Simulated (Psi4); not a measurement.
**Single-point calculation of PH$_{3}$F (charge +2)**

The run: single-point calculation of PH$_{3}$F, charge +2. Method and program: REMP2/2ZaPa-NR, RHF (Psi4 1.11).

The geometry comes from this level: GFN2-xTB.

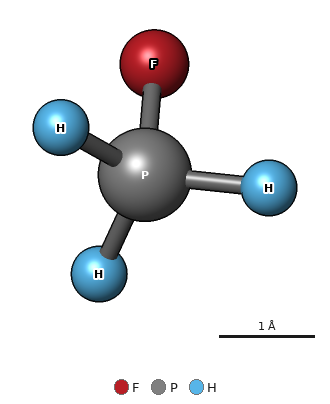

The input geometry (ball-and-stick view, seen at a tilt). Bond lengths as drawn: F–P 1.56 Å and H–P 1.38 Å.

**What the run reported**

| quantity | value |
| --- | --- |
| outcome | refused by the program |
| hardware | 1 thread of AMD EPYC (Zen 3), 24 GiB of memory available, shared host |

**What went wrong**

Some settings of this run were drawn to be unusual or wrong (charge set to 2 (from 1)). The program refused the input: “qcelemental.exceptions.ValidationError: Inconsistent or unspecified chg/mult: sys chg: None, frag chg: [2.0], sys mult: None, frag mult: [1]”

**Input (job.py)**
```python
import psi4

psi4.set_memory(1600000000)
psi4.set_num_threads(1)
psi4.core.set_output_file('fh3p.out', False)

with open('fh3p.xyz') as f:
    atoms = ''.join(f.readlines()[2:])
mol = psi4.geometry('2 1\n' + atoms + 'symmetry c1\nno_reorient\nno_com')

psi4.set_options({
    'basis': '2ZaPa-NR',
    'reference': 'rhf',
    'scf_type': 'df',
    'freeze_core': True,
    'cc_type': 'conv',
})

e = psi4.energy('remp2')
print(f'total energy {e:.8f} hartree = {e * 27.211386:.5f} eV')
```

**File fh3p.xyz**
```
5
FH3P
F     -1.365490     0.250400     0.341100
P      0.122590    -0.022380    -0.030680
H      0.038180    -0.428620    -1.349370
H      0.486130    -1.008290     0.868130
H      0.718590     1.208890     0.170830
```

Run as:
```bash
python job.py
```

**What the program printed**
```
qcelemental.exceptions.ValidationError: Inconsistent or unspecified chg/mult: sys chg: None, frag chg: [2.0], sys mult: None, frag mult: [1]
```

The Psi4 run behind this (5 atoms in its input) lasted 0.97 s of wall time on one thread of AMD EPYC 7B13 (Zen 3). The machine was shared, so the time is rough.
